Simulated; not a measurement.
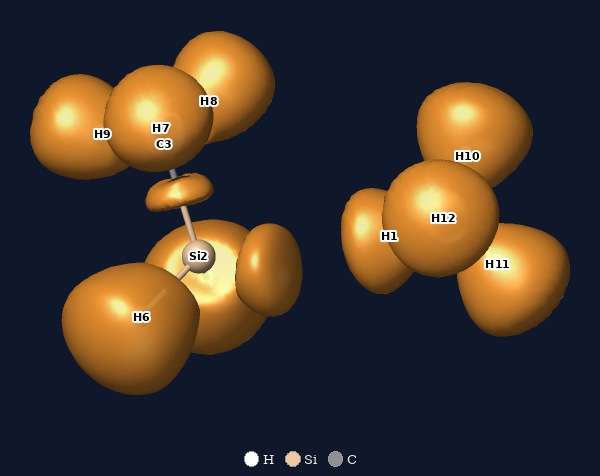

Figure. CH4···CH5Si (doublet). Isosurface of the electron localisation function at 0.85 (orange), seen at a tilt. Core shells and regions of very low density are left out.

All numbers below come from UKS r2SCAN-D4/def2-SVP.

```xyz
12

H    -1.2730    0.3292   -1.2586
Si    1.1562   -1.3316    0.3210
C     1.4874   -0.0522    1.6630
C    -2.0611    0.9945   -1.6405
H     0.6090   -2.6074    0.8817
H     2.3769   -1.6199   -0.4966
H     1.8578    0.8893    1.2290
H     0.5711    0.1707    2.2311
H     2.2468   -0.4200    2.3743
H    -2.5880    1.4618   -0.7975
H    -2.7734    0.4106   -2.2392
H    -1.6097    1.7748   -2.2677
```

Q: Describe the localisation domains.

A: The ELF exceeds this value in one region between bonded C–Si atoms (shared pairs), nine regions around hydrogen nuclei and one lobe on Si, pointing away from the bonds (non-bonding electrons).

Values along some short contacts:
Si2···H1 (3.34 Å): the ELF dips to about 0 between them (a non-bonded, intermolecular contact). C–Si (1.88 Å): the ELF peaks at about 0.95 between the atoms (a covalent bond).

The r2SCAN-D4/def2-SVP relaxation behind this (12 atoms in its input) took 19 s (wall time) on 4 threads of Arm Neoverse N1. The command was `dft run input.yaml --threads 4 --pin off --max-ram 5120MiB --backend cpu --events-out ev --progress --plain --runs-dir out`. The host was shared with other jobs. The program was a development build.
